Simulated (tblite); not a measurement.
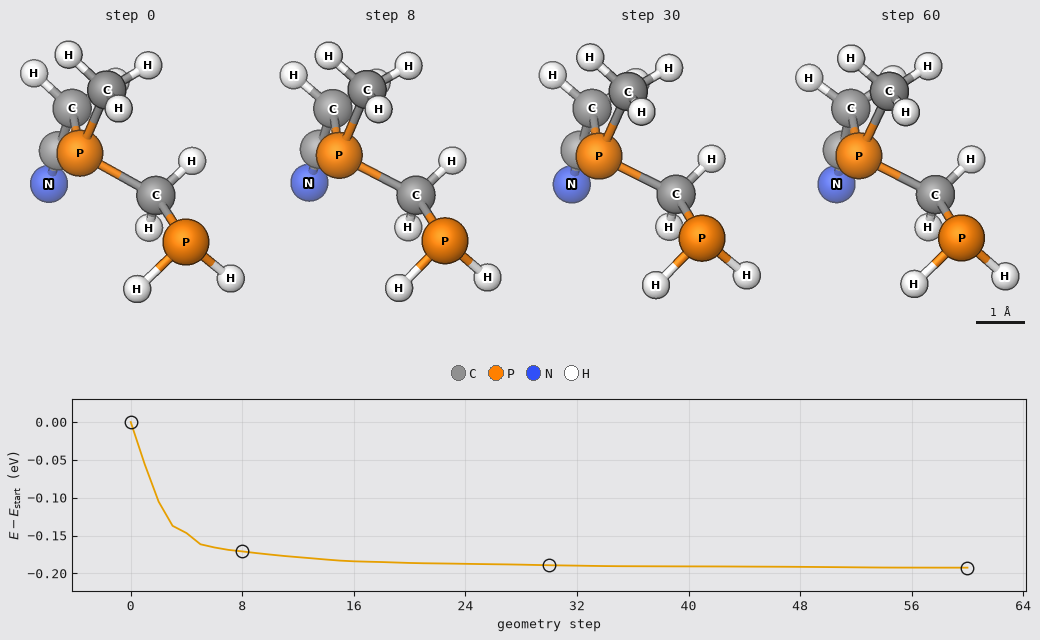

Frames of a relaxation of C4H9NP2, marked on the history of the run. The picture is a ball-and-stick view, seen from a free direction.

All numbers below come from tblite, GFN2-xTB geometry optimisation, gas phase. 

> Describe the path.

An H atom moves most after the best rigid fit: 0.18 Å. Largest moves by element: H 0.18 Å, N 0.17 Å, P 0.13 Å, C 0.09 Å. Some distances before and after: C–P 1.834 → 1.883 Å, C–C 1.473 → 1.432 Å, H–P 1.429 → 1.393 Å, C–P 1.843 → 1.865 Å. Bond angles that change, for instance: P–C–P 115.4° → 107.0°, C–P–C 100.8° → 97.2°, P–C–H 111.4° → 108.0°. After 60 geometry steps the energy has fallen by 0.192 eV. From step 0 to 8: an H atom moves most (0.07 Å), energy −0.171 eV. From step 8 to 30: H atoms move most (0.10 Å), energy −0.018 eV. From step 30 to 60: the N atom moves most (0.10 Å), energy −0.003 eV.

```tsv
step	E − E(0), eV
0	0.0000
1	-0.0557
2	-0.1051
3	-0.1371
4	-0.1467
5	-0.1615
6	-0.1657
7	-0.1689
8	-0.1709
9	-0.1731
10	-0.1751
13	-0.1800
15	-0.1831
18	-0.1850
21	-0.1866
23	-0.1870
26	-0.1879
28	-0.1884
31	-0.1895
34	-0.1903
36	-0.1905
39	-0.1907
42	-0.1908
44	-0.1910
47	-0.1912
49	-0.1915
52	-0.1919
55	-0.1923
57	-0.1923
60	-0.1924
```

Timing: the GFN2-xTB geometry optimisation behind this (16 atoms in its input) took 0.38 s on one thread of Arm Neoverse V1, with a peak memory of 0.24 GiB. The host was shared with other jobs, which can slow a run.
